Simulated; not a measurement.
## Run report: AlCu3, single-point calculation

System: AlCu3 (8 atoms in the cell).
Method: DFT PBE, scalar-relativistic, plane waves, PAW, no spin polarisation.

The structure was made by a generator, so it may or may not be a known phase. Figures and captions count atoms from 1; the log counts them from 0 in places.

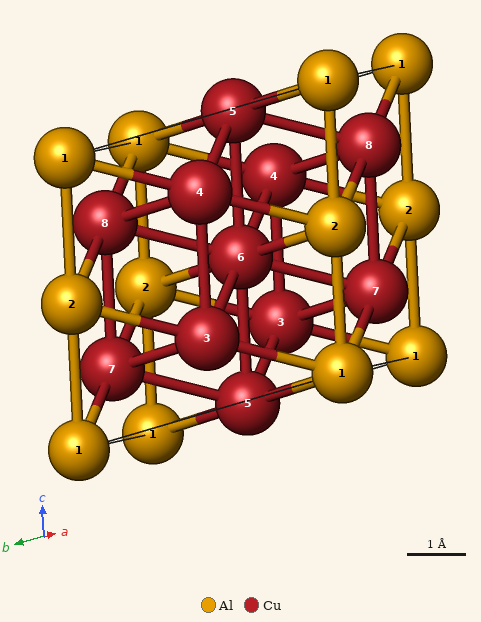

*The structure (ball-and-stick view of the cell of the calculation, seen at an oblique angle; atoms are numbered from 1 in the order of the input).*

Near neighbours in the crystal (not all of them lie inside the picture): Al has 2 Al at 2.60 Å and 6 Cu at 2.53 Å; Cu has 2 Al at 2.53 Å and 6 Cu at 2.53 to 2.60 Å.

### Summary

| quantity | value |
| --- | --- |
| outcome | converged |
| space group (tolerance 0.01 Å) | R-3m (166) |
| electrons treated | 120 |
| free energy | −40826.8506 eV |
| Fermi energy | 14.450 eV |
| gap on the k-point mesh | none (metallic) |
| pressure | −0.14 GPa |
| largest force (length of the vector) | under 0.001 eV/Å |
| hardware | 1 thread of Arm Neoverse V1, 24 GiB of memory available, shared host |
| wall time | 19 s |
| peak memory | 0.52 GiB |

### Input file
```yaml
crystal:
  lattice:
    - [4.1142099847, -2.3753402255, -0.8651720458]
    - [0.0, 4.750680501, -0.8651719085]
    - [0.0, -1.0e-07, 5.191032]
  atoms:
    - { symbol: Al, position: [0.0, 0.0, 0.0] }
    - { symbol: Al, position: [0.0, 0.0, 0.5] }
    - { symbol: Cu, position: [0.0, 0.5, 0.25] }
    - { symbol: Cu, position: [0.0, 0.5, 0.75] }
    - { symbol: Cu, position: [0.5, 0.5, 1.0] }
    - { symbol: Cu, position: [0.5, 0.5, 0.5] }
    - { symbol: Cu, position: [0.5, 1.0, 0.25] }
    - { symbol: Cu, position: [0.5, 0.0, 0.75] }
basis:
  ecutwfc: 420
kpoints:
  mp_grid: { grid: [6, 6, 4] }
hamiltonian:
  xc: pbe
scf:
  occupations: { method: gaussian, width: 0.2 }
  lower_state_search: "off"
output:
  forces: true
  stress: true
  eigenvalues: true
```

Launched with:
```bash
dft run input.yaml --threads 1 --pin off --max-ram 3072MiB --backend cpu --events-out ev --progress --plain --runs-dir out
```

### What the program printed
```
Engine: dft, aarch64-unknown-linux-gnu
Pseudopotentials: kind: paw
Pseudopotential: Al, paw, valence charge 3, recommended cutoff 420 eV (normal), Al.paw
Pseudopotential: Cu, paw, valence charge 19, recommended cutoff 420 eV (normal), Cu.paw
Functional definition: PBE
  parameter kappa = 0.804
  parameter beta = 0.06672455060314922
  exchange = pbe_x(kappa = kappa, mu = beta*pi^2/3)
  correlation = pbe_c(beta = beta)
Crystal: 8 atoms, lattice volume = 101.460 Å³
Basis set: ecut = 420 eV, 1981 PW (Γ), exchange–correlation on 72×72×72 points (8 copies of the dense FFT grid, shifted against one another)
Bands: 72, of which v1, the nominal top of the filled ones, is band 60 counted from 1 (59 counted from 0)
Symmetry: 8 space group operations
Space group: R-3m (ITA 166), of the structure as read, at distance tolerance 4.7e-5 Å
k-points: 47 of 144
Non-local potential: Al, projectors of the file, l = 0: 2, l = 1: 2, l = 2: 1
Non-local potential: Cu, projectors of the file, l = 0: 3, l = 1: 2, l = 2: 3, l = 3: 1
PAW form: soft (Blöchl's): semilocal exchange-correlation on the pseudo side does not see the compensation charge
PAW one-centre angular grid: Al, 110 points (default); XC on 64 Gauss nodes
PAW one-centre angular grid: Cu, 590 points (default); XC on 64 Gauss nodes
Initial density: superposition of atomic densities (neutral atoms: chi_scale 0, normalization atom), corrected by the library's trained network
Initial wavefunctions: pseudopotential atomic-orbital guess
Functional: x = pbe(κ = 0.804, μ = 0.2195149727645171), c = pbe(β = 0.06672455060314922)
SCF iter   1: F=—  HF=-40826.852366 eV  |F-HF|=—  |Δ(HF+E_count)|=         —  Δρ=3.96e-3  dr2=9.62e-3  ethr=1.77e-3  ⟨swp⟩=5.7  Hψ=12205  notcnv=0  defer=5
preconditioner: auto → Kerker (q_TF=auto, 2.806 Å⁻¹)  [metal: Δε(μ)=0.022 eV  Ē_g=8.374 eV  σ=0.200 eV  W_gap=0.06  n_scr=38 (ndim 8)  ℏωp=31.3 eV  f_vac=0.000  D(μ)=2.40/eV (n_scr^D=16)]
SCF iter   2: F=—  HF=-40826.850853 eV  |F-HF|=—  |Δ(HF+E_count)|=   1.51e-3  Δρ=1.14e-3  dr2=7.30e-4  ethr=8.02e-6  ⟨swp⟩=2.0  Hψ=5257  notcnv=0  defer=6
SCF iter   3: F=—  HF=-40826.850643 eV  |F-HF|=—  |Δ(HF+E_count)|=   2.10e-4  Δρ=7.95e-4  dr2=4.99e-4  ethr=6.08e-7  ⟨swp⟩=2.0  Hψ=4660  notcnv=0  defer=6
SCF iter   4: F=—  HF=-40826.850554 eV  |F-HF|=—  |Δ(HF+E_count)|=   8.99e-5  Δρ=1.61e-4  dr2=2.08e-5  ethr=4.16e-7  ⟨swp⟩=2.3  Hψ=4203  notcnv=0  defer=6
SCF iter   5: F=—  HF=-40826.850617 eV  |F-HF|=—  |Δ(HF+E_count)|=   6.32e-5  Δρ=6.51e-5  dr2=3.09e-6  ethr=1.73e-8  ⟨swp⟩=2.1  Hψ=4880  notcnv=0  defer=6
SCF iter   6: F=—  HF=-40826.850616 eV  |F-HF|=—  |Δ(HF+E_count)|=   4.74e-7  Δρ=1.15e-5  dr2=1.46e-7  ethr=2.58e-9  ⟨swp⟩=2.5  Hψ=4534  notcnv=0  defer=6
SCF iter   7: F=-40826.850616 eV  HF=-40826.850616 eV  |F-HF|=9.91e-8  |Δ(HF+E_count)|=   8.99e-9  Δρ=1.01e-5  dr2=7.55e-8  ethr=8.33e-11  ⟨swp⟩=7.6  Hψ=14428  notcnv=0
SCF 1 converged in 7 iterations: F = -40826.850616 eV  dr2 = 7.55e-8
  greatest PAW one-centre occupation: 1.000 electrons in one spin orbital (limit 2), on the Cu atom at site 7 (counted from 0), in its partial waves of l = 0
```

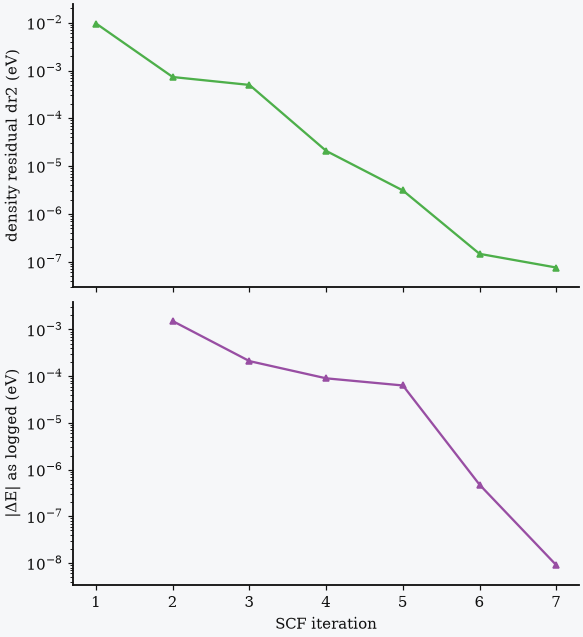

*Convergence of the self-consistent field: density residual dr2 and size of the energy change against the SCF iteration.*

The residual falls at every step.

```
SCF converged after 7 iterations
Free energy (F): -40826.850616 eV
Harris-Foulkes:  -40826.850616 eV  (|F-HF|=9.91e-8)
Internal energy: -40826.802363 eV  (E = F + TS)
E sigma→0 (E₀):  -40826.826490 eV
Entropy (-TS):   -0.048253 eV (-6.032 meV/atom)
Fermi energy:    14.449751 eV
--- Per-component energies (eV) ---
  E_band       = -2397.898093
  E_kinetic    = 1845.878715
  E_local      = -28915.282434  (includes V_loc(G=0)·N_el)
  E_nonlocal   = 2357.924098
  E_hartree    = 12891.954543
  E_xc         = -617.806353
  E_vxc        = -752.656356  (∫ρ·V_xc dr)
  E_paw        = -10911.581835  (= ΣΔE_a)
  E_vpaw       = -2717.687287  (= ΣTr[D̂ρ^β])
  E_aug_tail   = 0.001583  (compensation charges beyond the density's cutoff)
  E_ewald      = -17477.890679
  E_smearing   = -0.048253  (= −TS)
  E_closure    = 0.000000  (closes the sum)
  Σ components = -40826.850616   (vs F -40826.850616, Δ=0.00e0)
--- Forces (eV/Å), atoms counted from 1 ---
  atom   1  Al     0.00000000     0.00000000     0.00000000
  atom   2  Al    -0.00000000     0.00000000    -0.00000000
  atom   3  Cu     0.00000000     0.00000000     0.00000000
  atom   4  Cu    -0.00000000     0.00000000     0.00000000
  atom   5  Cu    -0.00000000     0.00000000    -0.00000000
  atom   6  Cu     0.00000000     0.00000000    -0.00000000
  atom   7  Cu     0.00000000     0.00000000     0.00000000
  atom   8  Cu     0.00000000     0.00000000     0.00000000
  max |Σ_I F_I| component: 4.05e-28 eV/Å
--- Stress (GPa, compression-positive) ---
        0.654253       0.391067       0.111411
        0.391067       0.202688       0.064323
        0.111411       0.064323      -1.282657
  P = ⅓ Tr σ = -0.1419 GPa (-1.419 kbar)
--- Band table (eV; the first three rows and the last of 47) ---
  k-point 0: bands = ["-98.4556", "-98.4488", "-98.4471", "-98.4467", "-98.4458", "-98.4440", "-55.9332", "-55.9322", "-55.9263", "-55.9198", "-55.9184", "-55.9067", "-55.8126", "-55.8037", "-55.8025", "-55.7979", "-55.7715", "-55.7693", "-55.7602", "-55.7507", "-55.7484", "-55.7239", "-55.7205", "-55.7187", "4.0751", "9.0078", "9.0963", "9.5169", "9.6985", "9.6986", "9.8958", "10.1464", "10.4254", "10.5096", "10.6227", "10.6244", "10.7284", "10.8491", "10.9303", "11.2238", "11.2543", "11.2927", "11.5240", "11.5246", "11.5891", "11.7614", "11.9013", "11.9799", "11.9804", "12.0063", "12.0084", "12.0962", "12.1170", "12.1174", "12.2302", "12.6058", "12.7374", "12.9893", "13.4568", "13.7076", "15.5824", "15.6424", "15.7774", "16.2947", "17.0137", "17.0138", "17.8924", "19.5935", "20.7393", "21.1767", "21.4516", "23.4002"]
  k-point 1: bands = ["-98.4547", "-98.4501", "-98.4466", "-98.4465", "-98.4457", "-98.4445", "-55.9322", "-55.9308", "-55.9273", "-55.9233", "-55.9147", "-55.9077", "-55.8067", "-55.8008", "-55.7945", "-55.7930", "-55.7770", "-55.7749", "-55.7702", "-55.7577", "-55.7397", "-55.7234", "-55.7229", "-55.7198", "4.4716", "7.3805", "9.2677", "9.8594", "9.8954", "9.9940", "10.0271", "10.2678", "10.4494", "10.5223", "10.6557", "10.6930", "10.7865", "10.9140", "10.9712", "10.9982", "11.0577", "11.1332", "11.2711", "11.4087", "11.5072", "11.5328", "11.6671", "11.7124", "11.7162", "11.9538", "12.0242", "12.0928", "12.1881", "12.3219", "12.3878", "12.4613", "12.8892", "13.1616", "14.3769", "14.4940", "15.1398", "15.4037", "16.0069", "17.2426", "17.5393", "17.6241", "18.2059", "18.8719", "19.4186", "20.6813", "21.8282", "22.9427"]
  k-point 2: bands = ["-98.4526", "-98.4526", "-98.4459", "-98.4459", "-98.4455", "-98.4455", "-55.9297", "-55.9297", "-55.9274", "-55.9274", "-55.9106", "-55.9106", "-55.7932", "-55.7932", "-55.7884", "-55.7884", "-55.7827", "-55.7827", "-55.7749", "-55.7749", "-55.7297", "-55.7297", "-55.7218", "-55.7218", "5.6246", "5.6246", "9.6619", "9.6619", "10.1839", "10.1839", "10.3434", "10.3434", "10.4394", "10.4394", "10.6428", "10.6428", "10.8618", "10.8618", "10.9546", "10.9546", "10.9683", "10.9683", "11.0502", "11.0502", "11.4554", "11.4554", "11.5890", "11.5890", "11.8371", "11.8371", "11.9717", "11.9717", "12.1125", "12.1125", "12.3208", "12.3208", "13.6275", "13.6275", "14.3173", "14.3173", "15.7097", "15.7097", "16.8260", "16.8260", "18.2869", "18.2869", "19.2575", "19.2575", "19.3040", "19.3040", "21.4389", "21.4389"]
  k-point 46: bands = ["-98.4509", "-98.4509", "-98.4492", "-98.4492", "-98.4440", "-98.4440", "-55.9317", "-55.9317", "-55.9189", "-55.9189", "-55.9169", "-55.9169", "-55.7945", "-55.7945", "-55.7900", "-55.7900", "-55.7862", "-55.7862", "-55.7548", "-55.7548", "-55.7498", "-55.7498", "-55.7155", "-55.7155", "7.0528", "7.0528", "8.2511", "8.2511", "9.4580", "9.4580", "10.2405", "10.2405", "10.3417", "10.3417", "10.5882", "10.5882", "10.8501", "10.8501", "10.8530", "10.8530", "11.0381", "11.0381", "11.0472", "11.0472", "11.3680", "11.3680", "11.6947", "11.6947", "11.9374", "11.9374", "12.0988", "12.0988", "12.1181", "12.1181", "12.2266", "12.2266", "12.3483", "12.3483", "13.1587", "13.1587", "16.0005", "16.0005", "18.8695", "18.8695", "19.7295", "19.7295", "20.8055", "20.8055", "21.7415", "21.7415", "22.4680", "22.4680"]
```

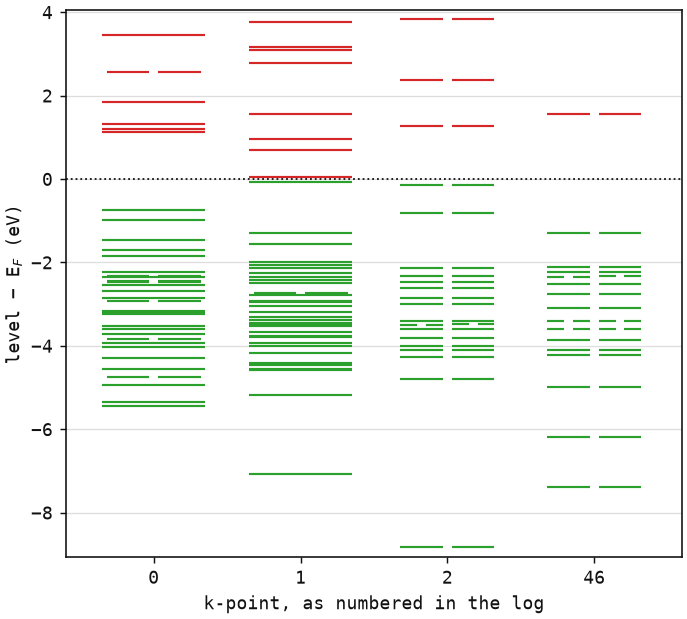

*Kohn–Sham levels near the Fermi level (dotted) at the few k-points that the log prints; levels within 0.02 eV of each other stand side by side.*

The system is metallic on the full mesh.
